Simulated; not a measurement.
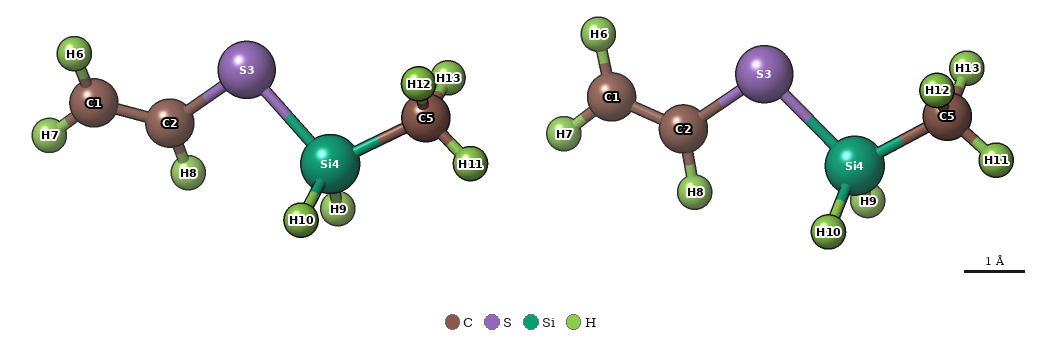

Two geometries of C3H8SSi, drawn at one scale. One is the start of a relaxation, the other its converged end. Style: ball-and-stick. Shown at a tilt.

Method: RKS PBE0-D4/def2-TZVP. Settings: force threshold 0.005 eV/Å; at most 150 steps.

Question: Which of the two is the end point?

Answer: The left one is the relaxed one. The start comes from PBE-D4/def2-SVP. H8 moves most after the best rigid fit: 0.74 Å. Largest moves by element: H 0.74 Å, C 0.26 Å, S 0.13 Å, Si 0.13 Å. Among the contacts that change: S3–Si4 2.170 → 2.141 Å, C1–C2 1.346 → 1.326 Å, Si4–C5 1.882 → 1.863 Å, Si4–H10 1.507 → 1.488 Å. Among other motions, groups turn about C2–S3 by about 30°. After 21 accepted moves (22 points after the start) the energy has fallen by 0.072 eV. The largest force component goes from 0.48 to 0.0041 eV/Å. The line search rejected the trial step at point 7 of the run, counted from 0. The forces were under the threshold at step 4 (counted from 0), but the run went on from there. The run took of the order of 4 core-minutes on a shared host.
